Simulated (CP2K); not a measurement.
## Near-edge X-ray absorption of acetylacetonitrile by TDDFT

Where do the core excitations of acetylacetonitrile lie (C K edge), and which settings decide that?

Main program and level: CP2K 2026.2; linear-response TDDFT with core-valence separation, all-electron GAPW.

### 1. Starting point

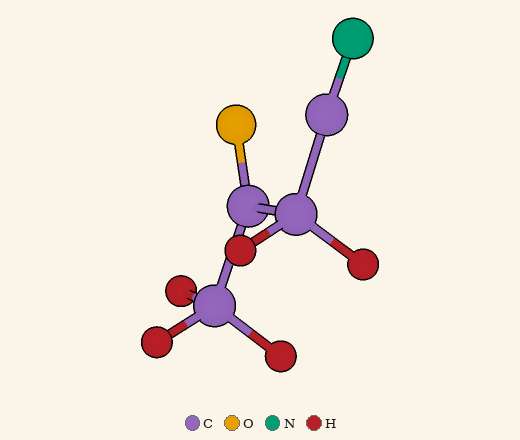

The cell as given, from a free direction (carbon purple, oxygen orange, nitrogen teal, hydrogen red).

Bond lengths: C1–C2 1.508 Å, C2–O3 1.229 Å, C2–C4 1.510 Å, C4–C5 1.463 Å, C5–N6 1.161 Å, C1–H7 1.093 Å, C1–H8 1.094 Å, C1–H9 1.093 Å, C4–H10 1.095 Å, C4–H11 1.095 Å. Angles: C1–C2–O3 120.4°, C1–C2–C4 115.8°, O3–C2–C4 123.7°, C2–C1–H7 109.6°, C2–C1–H8 109.8°, C2–C1–H9 109.6°, H7–C1–H8 108.8°, H7–C1–H9 110.2°, H8–C1–H9 108.8°, C2–C4–C5 112.8°, C2–C4–H10 108.1°, C2–C4–H11 108.1°, C5–C4–H10 109.7°, C5–C4–H11 109.7°.

### 2. Geometry

The start structure is a rough guess, built from the bonding pattern.

run.inp

```
&GLOBAL
  PROJECT mol
  RUN_TYPE GEO_OPT
  PRINT_LEVEL LOW
  PREFERRED_DIAG_LIBRARY SCALAPACK
&END GLOBAL
&MOTION
  &GEO_OPT
    OPTIMIZER BFGS
    MAX_ITER 60
    MAX_FORCE 6.0E-4
    MAX_DR 6.0E-3
    RMS_DR 3.0E-3
  &END GEO_OPT
&END MOTION
&FORCE_EVAL
  &DFT
    BASIS_SET_FILE_NAME BASIS_MOLOPT_UZH
    POTENTIAL_FILE_NAME POTENTIAL_UZH
    CHARGE 0
    &MGRID
      CUTOFF 320
      REL_CUTOFF 40
    &END MGRID
    &SCF
      EPS_SCF 1.0E-6
      MAX_SCF 60
    &END SCF
    &XC
      &XC_FUNCTIONAL PBE
      &END XC_FUNCTIONAL
    &END XC
  &END DFT
  &SUBSYS
    &CELL
      ABC 13 13 13
      PERIODIC XYZ
    &END CELL
    &TOPOLOGY
      &CENTER_COORDINATES
      &END CENTER_COORDINATES
    &END TOPOLOGY
    &COORD
      C    -1.633400   -0.122100    0.087500
      C    -0.288400    0.460600   -0.267800
      O    -0.212400    1.518300   -0.889900
      C     0.913200   -0.332900    0.186700
      C     2.181600    0.290900   -0.192000
      N     3.222000    0.730500   -0.460300
      H    -1.723700   -0.199900    1.173800
      H    -2.428700    0.528500   -0.287000
      H    -1.738600   -1.108000   -0.372000
      H     0.861600   -0.433300    1.276000
      H     0.846800   -1.332700   -0.255100
    &END COORD
    &KIND C
      BASIS_SET TZV2P-MOLOPT-PBE-GTH-q4
      POTENTIAL GTH-PBE-q4
    &END KIND
    &KIND O
      BASIS_SET TZV2P-MOLOPT-PBE-GTH-q6
      POTENTIAL GTH-PBE-q6
    &END KIND
    &KIND N
      BASIS_SET TZV2P-MOLOPT-PBE-GTH-q5
      POTENTIAL GTH-PBE-q5
    &END KIND
    &KIND H
      BASIS_SET TZV2P-MOLOPT-PBE-GTH-q1
      POTENTIAL GTH-PBE-q1
    &END KIND
  &END SUBSYS
&END FORCE_EVAL
```

Launch:

```bash
OMP_NUM_THREADS=2 cp2k.psmp -i run.inp -o run.out
```

Numbers of over 12 decimals in the logs are rounded to 6 here.

What it wrote:

```text
 [... set-up and first SCF ...]
    18 DIIS/Diag.  0.84E-06    1.2     0.00000040       -51.6626987468 -9.17E-13
  *** SCF run converged in    18 steps ***
  Electronic density on regular grids:        -31.9999999735        0.0000000265
  Core density on regular grids:               31.9999999980       -0.0000000020
  Total charge density on r-space grids:        0.0000000245
  Total charge density g-space grids:           0.0000000245
  Overlap energy of the core charge distribution:               8.03699e-06
[...]
Total charge density on r-space grids:        0.0000000560
  Total charge density g-space grids:           0.0000000560
  Overlap energy of the core charge distribution:               7.64139e-06
  Self energy of the core charge distribution:               -126.747561
  Core Hamiltonian energy:                                     38.035615
  Hartree energy:                                              51.698760
  Exchange-correlation energy:                                -14.651664
  Total energy:                                               -51.664843
 ENERGY| Total FORCE_EVAL ( QS ) energy [hartree]            -51.664843
```

The job ended after 3.7 min (2 threads of Arm Neoverse V2, shared host; peak memory 1.2 GiB).

The optimisation converged. Bond lengths (Å): C1–C2 1.511, C2–O3 1.218, C2–C4 1.547, C4–C5 1.455, C5–N6 1.163, C–H 1.094 to 1.102.

### 3. C K edge, PBEh(45%), aug-cc-pVDZ

One atom of each bonding pattern is excited: C1 (bonded to C and 3 H), C2 (bonded to 2 C and O), C4 (bonded to 2 C and 2 H) and C5 (bonded to C and N).

run.inp

```
&GLOBAL
  PROJECT mol
  RUN_TYPE ENERGY
  PRINT_LEVEL LOW
  PREFERRED_DIAG_LIBRARY SCALAPACK
&END GLOBAL
&FORCE_EVAL
  &DFT
    BASIS_SET_FILE_NAME EMSL_BASIS_SETS
    POTENTIAL_FILE_NAME POTENTIAL
    AUTO_BASIS RI_XAS MEDIUM
    CHARGE 0
    &MGRID
      CUTOFF 300
      REL_CUTOFF 50
      NGRIDS 5
    &END MGRID
    &QS
      METHOD GAPW
    &END QS
    &POISSON
      PERIODIC NONE
      PSOLVER WAVELET
    &END POISSON
    &SCF
      SCF_GUESS ATOMIC
      EPS_SCF 1.0E-07
      MAX_SCF 60
    &END SCF
    &XC
      &XC_FUNCTIONAL
        &HYB_GGA_XC_PBEH
          _BETA 0.45
        &END HYB_GGA_XC_PBEH
      &END XC_FUNCTIONAL
      &HF
        FRACTION 0.45
        &MEMORY
          MAX_MEMORY 4800
        &END MEMORY
      &END HF
    &END XC
    &XAS_TDP
      &DONOR_STATES
        DEFINE_EXCITED BY_INDEX
        ATOM_LIST 1 2 4 5
        STATE_TYPES 1s 1s 1s 1s
        N_SEARCH 6
        LOCALIZE
      &END DONOR_STATES
      TAMM_DANCOFF T
      N_EXCITED 30
      GRID C 150 200
      &KERNEL
        RI_REGION 3
        &XC_FUNCTIONAL
          &HYB_GGA_XC_PBEH
            _BETA 0.45
          &END HYB_GGA_XC_PBEH
        &END XC_FUNCTIONAL
        &EXACT_EXCHANGE
          FRACTION 0.45
        &END EXACT_EXCHANGE
      &END KERNEL
    &END XAS_TDP
    &LOCALIZE
    &END LOCALIZE
  &END DFT
  &SUBSYS
    &CELL
      ABC 14 14 14
      PERIODIC NONE
    &END CELL
    &TOPOLOGY
      &CENTER_COORDINATES
      &END CENTER_COORDINATES
    &END TOPOLOGY
    &COORD
      C    -1.642008   -0.113966    0.082620
      C    -0.310526    0.497380   -0.288289
      O    -0.199790    1.542687   -0.903323
      C     0.919367   -0.317326    0.176055
      C     2.201173    0.272569   -0.176997
      N     3.233768    0.731259   -0.452259
      H    -1.720729   -0.228987    1.174155
      H    -2.457276    0.517533   -0.281828
      H    -1.733363   -1.122575   -0.348261
      H     0.860656   -0.447567    1.268789
      H     0.848729   -1.331007   -0.250661
    &END COORD
    &KIND C
      BASIS_SET aug-cc-pVDZ
      POTENTIAL ALL
    &END KIND
    &KIND O
      BASIS_SET aug-cc-pVDZ
      POTENTIAL ALL
    &END KIND
    &KIND N
      BASIS_SET aug-cc-pVDZ
      POTENTIAL ALL
    &END KIND
    &KIND H
      BASIS_SET aug-cc-pVDZ
      POTENTIAL ALL
    &END KIND
  &END SUBSYS
&END FORCE_EVAL
```

What it wrote:

```text
[banner, memory and clock lines left out]
 [... set-up lines ...]
 [... banner ...]
 TOTAL NUMBERS AND MAXIMUM NUMBERS
  Total number of            - Atomic kinds:                                   4
                             - Atoms:                                         11
                             - Shell sets:                                    73
                             - Shells:                                        79
                             - Primitive Cartesian functions:                137
                             - Cartesian basis functions:                    195
                             - Spherical basis functions:                    183
  Maximum angular momentum of the orbital basis functions:                     2
 SCF PARAMETERS         Density guess:                                    ATOMIC
                        max_scf:                                              60
                        max_scf_history:                                       0
                        max_diis:                                              4
                        eps_scf:                                        1.00E-07
                        eps_scf_history:                                0.00E+00
                        eps_diis:                                       1.00E-01
                        eps_eigval:                                     1.00E-05
                        level_shift [a.u.]:                             0.000000
                        Mixing method:                           DIRECT_P_MIXING
                        No outer SCF
 Extrapolation method: initial_guess
 Number of electrons:                                                         44
 Number of occupied orbitals:                                                 22
 Number of molecular orbitals:                                                22
 Number of orbital functions:                                                183
 Number of independent orbital functions:                                    183
 SCF WAVEFUNCTION OPTIMIZATION
  Step     Update method      Time    Convergence         Total energy    Change
     1 P_Mix/Diag. 0.40E+00   13.0     1.16153270      -286.4276614655 -2.86E+02
     2 P_Mix/Diag. 0.40E+00    3.1     0.89622664      -285.6937248565  7.34E-01
     3 P_Mix/Diag. 0.40E+00    3.1     0.47300313      -285.3819533003  3.12E-01
     4 P_Mix/Diag. 0.40E+00    3.0     0.31044507      -285.2434659849  1.38E-01
     5 P_Mix/Diag. 0.40E+00    3.0     0.18784044      -285.1784387095  6.50E-02
     6 P_Mix/Diag. 0.40E+00    3.0     0.11660829      -285.1461421826  3.23E-02
     7 P_Mix/Diag. 0.40E+00    3.1     0.07153677      -285.1292742326  1.69E-02
     8 DIIS/Diag.  0.27E-02    3.0     0.04732455      -285.1200970136  9.18E-03
     9 DIIS/Diag.  0.71E-03    3.0     0.00020853      -285.1077875964  1.23E-02
    10 DIIS/Diag.  0.64E-03    3.1     0.00050804      -285.1077877146 -1.18E-07
    11 DIIS/Diag.  0.82E-03    3.1     0.00211468      -285.1077869426  7.72E-07
    12 DIIS/Diag.  0.29E-03    3.0     0.00023387      -285.1077886493 -1.71E-06
    13 DIIS/Diag.  0.29E-04    3.0     0.00002623      -285.1077886817 -3.24E-08
    14 DIIS/Diag.  0.65E-05    3.0     0.00000429      -285.1077886826 -8.77E-10
    15 DIIS/Diag.  0.40E-05    3.0     0.00000265      -285.1077886826 -4.07E-11
    16 DIIS/Diag.  0.23E-05    3.0     0.00000214      -285.1077886826 -9.44E-12
    17 DIIS/Diag.  0.20E-05    3.1     0.00000116      -285.1077886826 -1.93E-12
    18 DIIS/Diag.  0.64E-06    3.1     0.00000052      -285.1077886826 -7.96E-13
    19 DIIS/Diag.  0.17E-06    3.1     0.00000009      -285.1077886826 -3.41E-13
  *** SCF run converged in    19 steps ***
  Electronic density on regular grids:        -32.8309516636       11.1690483364
  Core density on regular grids:               44.0000000000       -0.0000000000
  Hard and soft densities (Lebedev):         -207.8102325916     -196.6411837935
  Total Rho_soft + Rho1_hard - Rho1_soft      -44.0000004617
  Total charge density (r-space):              -0.0000004617
  Total Rho_soft + Rho0_soft (g-space):        -0.0000005317
  Overlap energy of the core charge distribution:               2.90102e-05
  Self energy of the core charge distribution:               -244.213053
  Core Hamiltonian energy:                                    -41.146691
  Hartree energy:                                              88.243817
  Exchange-correlation energy:                                 -8.962117
  Hartree-Fock Exchange energy:                               -16.751555
  GAPW| Exc from hard and soft atomic rho1:                   -12.913169
  GAPW| local Eh = 1 center integrals:                        -49.365050
  Total energy:                                              -285.107789
  !===========================================================================!
  !                              XAS TDP                                      !
  !    Starting TDDFPT driven X-rays absorption spectroscopy calculations     !
  !===========================================================================!
  # Create and initialize the XAS_TDP environment
 LOCALIZE| The spread relative to a set of orbitals is computed
 LOCALIZE| Orbitals to be localized: Those with index between          1 and        6
 LOCALIZE| Spread defined by the Berry phase operator
 LOCALIZE| Optimal unitary transformation generated by Jacobi algorithm
  XAS_TDP| Reference calculation: Restricted Closed-Shell Kohn-Sham
  XAS_TDP| Tamm-Dancoff Approximation (TDA): On
  XAS_TDP| Transition Dipole Representation: VELOCITY
  XAS_TDP| EPS_PGF_XAS: 1.0E-05 (= EPS_PGF_ORB)
  XAS_TDP| EPS_FILTER: 1.0E-10
  XAS_TDP| Radial Grid(s) Info: Kind,  na,  nr
                                   C, 150, 200
  XAS_TDP| RI Region's Radius:  3.00 Ang
  XAS_TDP| XC Kernel Functional(s) used for the kernel:
 [... set-up lines ...]
  XAS_TDP| Exact Exchange Kernel: Yes
  EXACT_EXCHANGE| Scale: 0.450
  EXACT_EXCHANGE| Potential : Coulomb
  EXACT_EXCHANGE| EPS_SCREENING: 1.0E-08
  XAS_TDP| Overlap matrix occupation:  1.00
  # Localizing core orbitals for better identification
    Spread Functional     sum_in -w_i ln(|z_in|^2)    sum_in w_i(1-|z_in|^2)
                          sum_in w_i(1-|z_in|^2)/n
    Initial Spread (Berry) :                 0.5200404269        0.5195985881
                                             0.0865997647
    Localization by iterative Jacobi rotation
    Localization  for spin   1 converged in      2 iterations
    Spread Functional     sum_in -w_i ln(|z_in|^2)    sum_in w_i(1-|z_in|^2)
                          sum_in w_i(1-|z_in|^2)/n
    Total Spread (Berry) :                   0.5181243782        0.5176861131
                                             0.0862810189
  # Diagonalize localized MOs wrt the KS matrix in the subspace of each excited
    atom for better donor state identification.
  # Assign the relevant subset of the    6  lowest energy MOs to excited atoms
                    Associated    Associated        Distance to   MO spread (Ang^2)
  Spin  MO index    atom index     atom kind    MO center (Ang)   -w_i ln(|z_ij|^2)
     1         3             2             C          8.796E-05           2.755E-02
     1         4             4             C          5.970E-05           2.757E-02
     1         5             5             C          2.192E-05           2.759E-02
     1         6             1             C          1.989E-05           2.757E-02
  # Integrating the xc kernel on the atomic grids ...
      Excited atom, natoms in RI_REGION:
                 1                    9
                 2                   10
                 4                   10
                 5                    7
  # Computing the RI 3-center Coulomb integrals ...
  # Computing the RI 3-center Exchange integrals for batch    1(/   2) of 2 atoms of kind: C
  # Start of calculations for donor state of type 1s for atom   2 of kind C
    The following localized MO(s) have been associated with the donor state(s)
    based on the overlap with the components of a minimal STO basis:
                                             Spin   MO index     overlap(sum)
                                                1          3          0.99237
    The next best overlap for spin 1 is 0.00000 for MO with index    1
    Mulliken population analysis retricted to the associated MO(s) yields:
                                                  Spin  MO index     charge
                                                     1         3      0.992
    Calculations done:
    First singlet XAS excitation energy (eV):                282.152699
  # Start of calculations for donor state of type 1s for atom   4 of kind C
    The following localized MO(s) have been associated with the donor state(s)
    based on the overlap with the components of a minimal STO basis:
                                             Spin   MO index     overlap(sum)
                                                1          4          0.98959
    The next best overlap for spin 1 is 0.00000 for MO with index    1
    Mulliken population analysis retricted to the associated MO(s) yields:
                                                  Spin  MO index     charge
                                                     1         4      0.989
    Calculations done:
    First singlet XAS excitation energy (eV):                284.078125
  # Computing the RI 3-center Exchange integrals for batch    2(/   2) of 2 atoms of kind: C
  # Start of calculations for donor state of type 1s for atom   1 of kind C
    The following localized MO(s) have been associated with the donor state(s)
    based on the overlap with the components of a minimal STO basis:
                                             Spin   MO index     overlap(sum)
                                                1          6          0.99065
    The next best overlap for spin 1 is 0.00000 for MO with index    1
    Mulliken population analysis retricted to the associated MO(s) yields:
                                                  Spin  MO index     charge
                                                     1         6      0.990
    Calculations done:
    First singlet XAS excitation energy (eV):                282.896921
  # Start of calculations for donor state of type 1s for atom   5 of kind C
    The following localized MO(s) have been associated with the donor state(s)
    based on the overlap with the components of a minimal STO basis:
                                             Spin   MO index     overlap(sum)
                                                1          5          0.99594
    The next best overlap for spin 1 is 0.00000 for MO with index    1
    Mulliken population analysis retricted to the associated MO(s) yields:
                                                  Spin  MO index     charge
                                                     1         5      0.996
    Calculations done:
    First singlet XAS excitation energy (eV):                282.527962
  !===========================================================================!
  !     End of TDDFPT driven X-rays absorption spectroscopy calculations      !
  !===========================================================================!
 ENERGY| Total FORCE_EVAL ( QS ) energy [hartree]           -285.107789
```

Wall time 87 s (2 threads); peak memory 2.1 GiB; 2.5 min of CPU time.

183 basis functions. The leading line of an atom is its first one with 35 % of the strongest within 2.5 eV of its lowest line over the strength cut. The first lines with a strength over 0.0015, states within 0.01 eV together:

```
                      atom  energy (eV)  states  strength, one atom
  C1 (bonded to C and 3 H)       284.00       1              0.0081
                                 284.98       1              0.0246
                                 285.07       1              0.0162
                                 285.56       1              0.0097
                                 285.88       1              0.0105
                                 286.34       1              0.0018
                                 286.60       1              0.0078
  C2 (bonded to 2 C and O)       282.15       1              0.0712
                                 287.13       1              0.0031
                                 287.67       1              0.0171
                                 288.42       1              0.0050
                                 289.48       1              0.0112
                                 289.92       1              0.0028
                                 290.35       1              0.0017
C4 (bonded to 2 C and 2 H)       284.86       1              0.0118
                                 285.37       1              0.0155
                                 285.75       1              0.0017
                                 286.65       1              0.0092
                                 286.79       1              0.0027
                                 286.96       1              0.0063
                                 287.15       1              0.0310
    C5 (bonded to C and N)       282.53       1              0.0533
                                 282.58       1              0.0552
                                 287.02       1              0.0045
                                 287.39       2              0.0067
                                 287.83       1              0.0043
                                 288.84       1              0.0032
                                 290.03       1              0.0018
```

On this uncorrected scale the thresholds (GW2X ionisation energy less its shift, from the run below) lie at C1 286.8, C2 289.5, C4 287.9 and C5 287.4 eV; lines above them are discretised continuum.

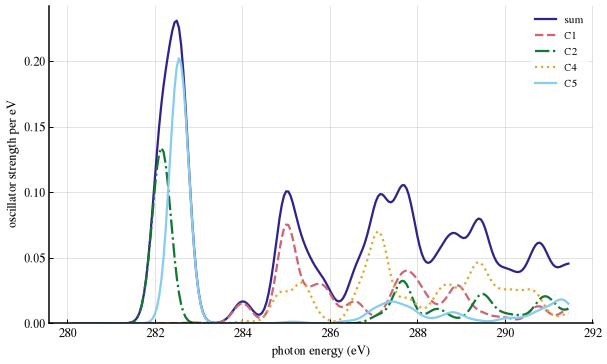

The C K spectrum of all atoms, Gaussian full width 0.5 eV.

(Continued in part 2 of 3.)

[Banner, clock and machine lines of the logs are left out without a mark of their own.]

[Logs are printed without paths, hosts, clocks, repeated set-up lines and the standing remarks that a program may print on its own settings, such as how far it seeks lower states.]

[Hosts, paths, dates, database ids (printed as entryN), source tags and the programs' standing remarks are cut or masked in the printed files.]
